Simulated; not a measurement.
# Honeycomb BAs 3 layers from above and from the side

Honeycomb BAs 3 layers; a = 3.371 Å in the plane. Cell and atoms were relaxed with PBE with D3(BJ) dispersion.

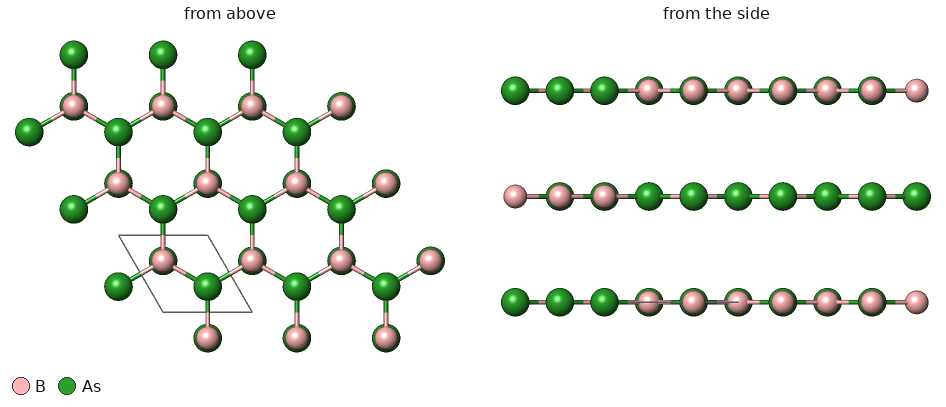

Three layers lie on one another. The gap between them, from the highest nuclei of one to the lowest of the next, measures 3.99 Å, and no bonds cross it. Atoms on its two sides lie straight above one another. Each B has three As neighbours, 1.95 Å away, in a flat triangle. Each As has three B neighbours, 1.95 Å away, in a flat triangle.

Run time: 82 s on 2 threads of AMD EPYC 9R14 (Zen 4), shared host (cell relaxation, PBE-D3(BJ), BAs, 6 atoms, k-mesh 12×12×1, cutoff 420 eV).
